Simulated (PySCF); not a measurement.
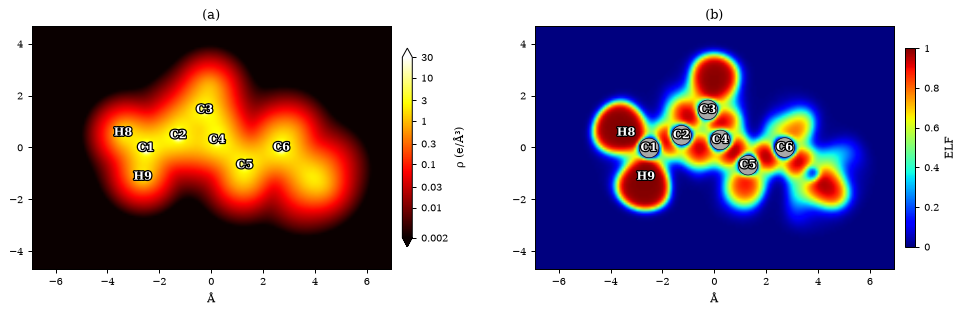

Figure. C₇H₁₀ (SMILES C=C1C=C1CCC). (a) total electron density; (b) ELF on the plane of atoms C2, C1 and H8. Grey discs cover the atomic cores in the ELF map.

Geometry: GFN2-xTB, MD frame at 250 fs, 400 K.

All numbers below come from PBE0/pcSseg-1, SCF density, gas phase, non-relativistic in PySCF.

```json
{"atom": "C", "x (Å)": "2.9820", "y (Å)": "0.7524", "z (Å)": "-0.6013"}
{"atom": "C", "x (Å)": "1.9751", "y (Å)": "0.0816", "z (Å)": "-0.0174"}
{"atom": "C", "x (Å)": "1.3323", "y (Å)": "-1.0275", "z (Å)": "0.5951"}
{"atom": "C", "x (Å)": "0.5261", "y (Å)": "-0.0510", "z (Å)": "0.3826"}
{"atom": "C", "x (Å)": "-0.7893", "y (Å)": "0.5443", "z (Å)": "0.2720"}
{"atom": "C", "x (Å)": "-1.9162", "y (Å)": "-0.4548", "z (Å)": "0.7886"}
{"atom": "C", "x (Å)": "-3.3313", "y (Å)": "-0.0335", "z (Å)": "0.3086"}
{"atom": "H", "x (Å)": "4.0174", "y (Å)": "0.4739", "z (Å)": "-0.5619"}
{"atom": "H", "x (Å)": "2.7313", "y (Å)": "1.6489", "z (Å)": "-1.2247"}
{"atom": "H", "x (Å)": "1.4444", "y (Å)": "-2.0015", "z (Å)": "0.9324"}
{"atom": "H", "x (Å)": "-0.8125", "y (Å)": "1.4763", "z (Å)": "0.8220"}
{"atom": "H", "x (Å)": "-1.0579", "y (Å)": "0.7323", "z (Å)": "-0.7430"}
{"atom": "H", "x (Å)": "-1.6100", "y (Å)": "-1.3400", "z (Å)": "0.3587"}
{"atom": "H", "x (Å)": "-1.9722", "y (Å)": "-0.7076", "z (Å)": "1.8367"}
{"atom": "H", "x (Å)": "-3.8362", "y (Å)": "0.6947", "z (Å)": "0.9685"}
{"atom": "H", "x (Å)": "-3.4168", "y (Å)": "0.3731", "z (Å)": "-0.7905"}
{"atom": "H", "x (Å)": "-4.0648", "y (Å)": "-0.9257", "z (Å)": "0.2552"}
```

Interpret the plot.

The plane passes through C and H nuclei.
C–C (1.28 Å): the density is about 2.4 e/Å³ at the midpoint; the ELF peaks at about 0.85 between the atoms; a short, multiple covalent bond.
C–C (1.34 Å): ρ is about 2.1 e/Å³ halfway; the ELF peaks at about 0.90 between the atoms; a multiple bond.
C–C (1.42 Å): ρ at the midpoint is about 1.8 e/Å³; the ELF peaks at about 0.85 between the atoms, as expected for a covalent bond.

Run time: the PBE0/pcSseg-1 NMR shielding run behind this (17 atoms in its input) needed 20 s on one thread of Arm Neoverse V2, with a peak memory of 0.75 GiB. The host was shared, so the time is rough.
